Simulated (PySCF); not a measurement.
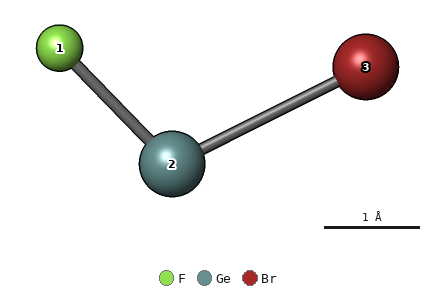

The input geometry (ball-and-stick view, seen on its broad side; atoms are numbered from 1 in the order of the input). Sticks mark near contacts.

# GeBrF: geometry relaxation

System: GeBrF, SMILES [F][Ge][Br].
Method: PBE0/def2-TZVP, RKS, dispersion D4 (PySCF 2.14.0).

The geometry: force field. Figures and captions count atoms from 1; the log counts them from 0 in places.

Input file (calc.py):
```python
from pyscf import gto, dft
from pyscf.geomopt.geometric_solver import kernel as optimise

mol = gto.M(
    atom='mol.xyz',
    verbose=3,
    max_memory=1860,
    basis='def2-tzvp',
    spin=0,
    charge=0,
)

calc0 = dft.RKS(mol)
calc0.xc = 'pbe0'
calc0 = calc0.density_fit(auxbasis='def2-universal-jkfit')
calc0.disp = 'd4'
calc0.conv_tol = 1e-09
calc0.max_cycle = 100
calc0.grids.level = 4
converged, mol_eq = optimise(calc0, maxsteps=100)
print('converged:', converged)
print(mol_eq.tostring())

calc0.reset(mol_eq)
mol = mol_eq
calc0.kernel()
energy = calc0.e_tot
print(f'total energy: {energy:.8f} hartree')
```

File mol.xyz:
```
3

F     -0.821200     1.263000    -0.320700
Ge    -0.590500    -0.427700    -0.366600
Br     1.400700    -0.900100     0.674100
```

Run as:
```bash
OMP_NUM_THREADS=1 python calc.py
```

What the program printed:
```
#|     Arguments passed to driver run_optimizer():      |#
customengine              <pyscf.geomopt.geometric_solver.PySCFEngine object>
maxiter                   100
----------------------------------------------------------
Custom engine selected.
Bonds will be generated from interatomic distances less than 1.20 times sum of covalent radii
9 internal coordinates being used (instead of 9 Cartesians)
Internal coordinate system (atoms numbered from 1):
Distance 1-2
Distance 2-3
Angle 1-2-3
Translation-X 1-3
Translation-Y 1-3
Translation-Z 1-3
Rotation-A 1-3
Rotation-B 1-3
Rotation-C 1-3
<class 'geometric.internal.Distance'> : 2
<class 'geometric.internal.Angle'> : 1
<class 'geometric.internal.TranslationX'> : 1
<class 'geometric.internal.TranslationY'> : 1
<class 'geometric.internal.TranslationZ'> : 1
<class 'geometric.internal.RotationA'> : 1
<class 'geometric.internal.RotationB'> : 1
<class 'geometric.internal.RotationC'> : 1
> ===== Optimization Info: ====
> Job type: Energy minimization
> Maximum number of optimization cycles: 100
> Initial / maximum trust radius (Angstrom): 0.100 / 0.300
> Convergence Criteria:
> Will converge when all 5 criteria are reached:
>  |Delta-E| < 1.00e-06
>  RMS-Grad  < 3.00e-04
>  Max-Grad  < 4.50e-04
>  RMS-Disp  < 1.20e-03
>  Max-Disp  < 1.80e-03
> === End Optimization Info ===

Geometry optimization cycle 1
Cartesian coordinates (Angstrom)
 Atom        New coordinates             dX        dY        dZ
   F  -0.821200   1.263000  -0.320700    0.000000 -0.000000  0.000000
  Ge  -0.590500  -0.427700  -0.366600    0.000000  0.000000  0.000000
  Br   1.400700  -0.900100   0.674100    0.000000  0.000000  0.000000

WARN: Mole.unit (angstrom) is changed to Bohr

converged SCF energy = -4750.47582885854
--------------- DFRKS_Scanner gradients ---------------
         x                y                z
0 F    -0.0041388338    -0.0247970146    -0.0047781200
1 Ge     0.0166412655     0.0282381860     0.0119811280
2 Br    -0.0124933639    -0.0034658553    -0.0071875845
----------------------------------------------
cycle 1: E = -4750.47582886  dE = -4750.48  norm(grad) = 0.0457437
Step    0 : Gradient = 2.641e-02/3.490e-02 (rms/max) Energy = -4750.4758288585
Hessian Eigenvalues: 5.00000e-02 5.00000e-02 5.00000e-02 ... 1.48125e-01 2.50000e-01 3.50626e-01

Geometry optimization cycle 2
Cartesian coordinates (Angstrom)
 Atom        New coordinates             dX        dY        dZ
   F  -0.772612   1.264555  -0.294257    0.048588  0.001555  0.026443
  Ge  -0.641524  -0.470751  -0.399064   -0.051024 -0.043051 -0.032464
  Br   1.402848  -0.857821   0.679632    0.002148  0.042279  0.005532
converged SCF energy = -4750.47930379953
--------------- DFRKS_Scanner gradients ---------------
         x                y                z
0 F    -0.0022530778    -0.0023548318    -0.0014670015
1 Ge     0.0021033529     0.0044439948     0.0016077071
2 Br     0.0001689875    -0.0020782568    -0.0001337758
----------------------------------------------
cycle 2: E = -4750.4793038  dE = -0.00347494  norm(grad) = 0.0066255
Step    1 : Displace = 5.886e-02/7.422e-02 (rms/max) Trust = 1.000e-01 (=) Grad = 3.825e-03/5.173e-03 (rms/max) E (change) = -4750.4793037995 (-3.475e-03) Quality = 1.176
Hessian Eigenvalues: 4.99997e-02 5.00000e-02 5.00000e-02 ... 1.55321e-01 1.89475e-01 3.57359e-01

Geometry optimization cycle 3
Cartesian coordinates (Angstrom)
 Atom        New coordinates             dX        dY        dZ
   F  -0.743377   1.254604  -0.279510    0.029235 -0.009951  0.014748
  Ge  -0.658408  -0.487332  -0.410032   -0.016885 -0.016582 -0.010968
  Br   1.389733  -0.831688   0.675563   -0.013115  0.026133 -0.004069
converged SCF energy = -4750.47955163704
--------------- DFRKS_Scanner gradients ---------------
         x                y                z
0 F    -0.0001599961     0.0003426844    -0.0000474599
1 Ge    -0.0003981419    -0.0001255513    -0.0002303826
2 Br     0.0005744049    -0.0001930506     0.0002949673
----------------------------------------------
cycle 3: E = -4750.47955164  dE = -0.000247838  norm(grad) = 0.000909316
Step    2 : Displace = 3.012e-02/3.429e-02 (rms/max) Trust = 1.414e-01 (+) Grad = 5.250e-04/6.740e-04 (rms/max) E (change) = -4750.4795516370 (-2.478e-04) Quality = 1.057
Hessian Eigenvalues: 4.99896e-02 5.00000e-02 5.00000e-02 ... 1.55656e-01 1.78950e-01 3.59673e-01

Geometry optimization cycle 4
Cartesian coordinates (Angstrom)
 Atom        New coordinates             dX        dY        dZ
   F  -0.740997   1.253250  -0.278470    0.002381 -0.001354  0.001040
  Ge  -0.658993  -0.488371  -0.410522   -0.000585 -0.001038 -0.000490
  Br   1.387391  -0.830095   0.674439   -0.002342  0.001593 -0.001123
converged SCF energy = -4750.47955417103
--------------- DFRKS_Scanner gradients ---------------
         x                y                z
0 F    -0.0000044195     0.0001037470     0.0000132337
1 Ge    -0.0001190382    -0.0000824927    -0.0000735745
2 Br     0.0001392178     0.0000027983     0.0000777709
----------------------------------------------
cycle 4: E = -4750.47955417  dE = -2.53399e-06  norm(grad) = 0.000250568
Step    3 : Displace = 2.501e-03/3.101e-03 (rms/max) Trust = 2.000e-01 (+) Grad = 1.447e-04/1.624e-04 (rms/max) E (change) = -4750.4795541710 (-2.534e-06) Quality = 1.117
Hessian Eigenvalues: 4.85827e-02 4.99999e-02 5.00000e-02 ... 1.29461e-01 1.95377e-01 3.47244e-01

Geometry optimization cycle 5
Cartesian coordinates (Angstrom)
 Atom        New coordinates             dX        dY        dZ
   F  -0.740737   1.253003  -0.278486    0.000260 -0.000247 -0.000016
  Ge  -0.659112  -0.488449  -0.410669   -0.000118 -0.000078 -0.000147
  Br   1.386649  -0.830687   0.673937   -0.000742 -0.000591 -0.000502
converged SCF energy = -4750.47955428575
--------------- DFRKS_Scanner gradients ---------------
         x                y                z
0 F    -0.0000009887    -0.0000044065     0.0000040894
1 Ge     0.0000074687     0.0000053810     0.0000046477
2 Br     0.0000096000     0.0000229125     0.0000085993
----------------------------------------------
cycle 5: E = -4750.47955429  dE = -1.14717e-07  norm(grad) = 2.88885e-05
```

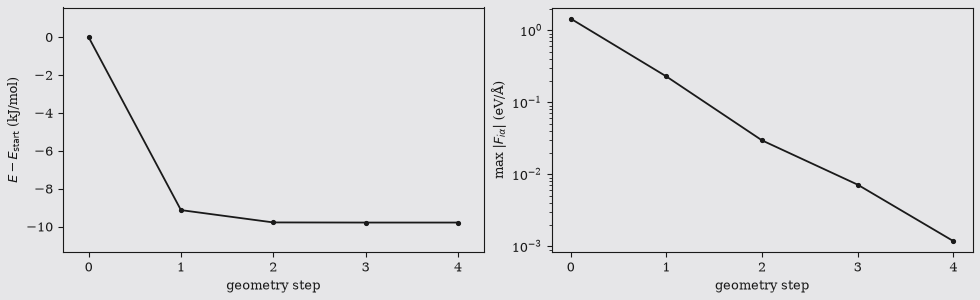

Progress of the relaxation, step by step (steps are counted from 0).

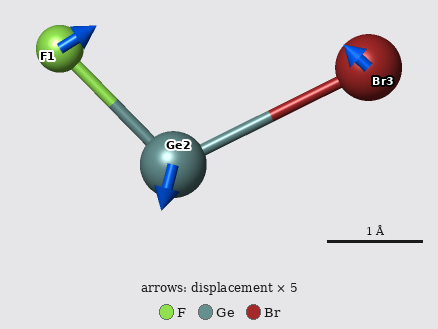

The starting structure with the displacements as blue arrows, magnified 5 times (ball-and-stick view, seen on its broad side). The two geometries are laid on each other by the best rigid fit. Ge2 moves most after the best rigid fit: 0.10 Å. By element the largest moves are Ge 0.10 Å, F 0.09 Å, Br 0.07 Å. Among the contacts that change: Ge2–Br3 2.296 → 2.341 Å, F1–Ge2 1.707 → 1.748 Å. Among the angles that change: F1–Ge2–Br3 108.0° → 98.7°. The energy falls by 9.78 kJ/mol in 4 geometry steps. The largest force component goes from 1.5 to 0.0012 eV/Å. (Atoms are counted from 1 in the order of the input.)

```
Step    4 : Displace = 3.016e-04/4.097e-04 (rms/max) Trust = 2.828e-01 (+) Grad = 1.668e-05/2.629e-05 (rms/max) E (change) = -4750.4795542858 (-1.147e-07) Quality = 0.870
Hessian Eigenvalues: 4.85827e-02 4.99999e-02 5.00000e-02 ... 1.29461e-01 1.95377e-01 3.47244e-01
Converged! =D

converged: True
F          -0.74073706        1.25300266       -0.27848592
Ge         -0.65911180       -0.48844935       -0.41066911
Br          1.38664914       -0.83068663        0.67393726
converged SCF energy = -4750.47955428582
total energy: -4750.47955429 hartree
```

Trajectory as extended XYZ (Å, eV, eV/Å), 5 frames, from step=0 to step=4:
```
3
Properties=species:S:1:pos:R:3:forces:R:3 step=0 energy=-129267.03263
F    -0.8212    1.2630   -0.3207    0.2128   1.2751   0.2457
Ge   -0.5905   -0.4277   -0.3666   -0.8557  -1.4521  -0.6161
Br    1.4007   -0.9001    0.6741    0.6424   0.1782   0.3696
3
Properties=species:S:1:pos:R:3:forces:R:3 step=1 energy=-129267.12719
F    -0.7726    1.2646   -0.2943    0.1159   0.1211   0.0754
Ge   -0.6415   -0.4708   -0.3991   -0.1082  -0.2285  -0.0827
Br    1.4028   -0.8578    0.6796   -0.0087   0.1069   0.0069
3
Properties=species:S:1:pos:R:3:forces:R:3 step=2 energy=-129267.13393
F    -0.7434    1.2546   -0.2795    0.0082  -0.0176   0.0024
Ge   -0.6584   -0.4873   -0.4100    0.0205   0.0065   0.0118
Br    1.3897   -0.8317    0.6756   -0.0295   0.0099  -0.0152
3
Properties=species:S:1:pos:R:3:forces:R:3 step=3 energy=-129267.13400
F    -0.7410    1.2532   -0.2785    0.0002  -0.0053  -0.0007
Ge   -0.6590   -0.4884   -0.4105    0.0061   0.0042   0.0038
Br    1.3874   -0.8301    0.6744   -0.0072  -0.0001  -0.0040
3
Properties=species:S:1:pos:R:3:forces:R:3 step=4 energy=-129267.13401
F    -0.7407    1.2530   -0.2785    0.0001   0.0002  -0.0002
Ge   -0.6591   -0.4884   -0.4107   -0.0004  -0.0003  -0.0002
Br    1.3866   -0.8307    0.6739   -0.0005  -0.0012  -0.0004
```

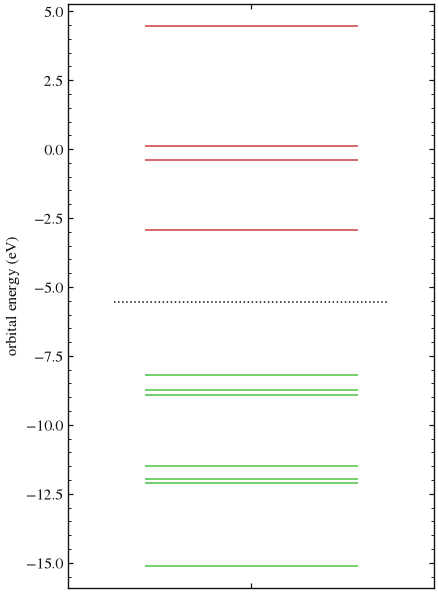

Orbital energies near the frontier; the dotted line parts filled from empty levels, and levels within 0.02 eV of each other stand side by side. Highest filled −8.18 eV, lowest empty −2.93 eV, 5.25 eV apart.

Results in brief:

- outcome: converged
- total energy: −4750.479554 hartree
- dispersion energy: −0.002183 hartree
- basis functions: 127
- HOMO: −8.18 eV
- LUMO: −2.93 eV
- dipole moment: 2.19 D
- hardware: 1 thread of Intel Xeon (Granite Rapids), 96 GiB of memory available, shared host
- wall time: 54 s
- peak memory: 1.2 GiB
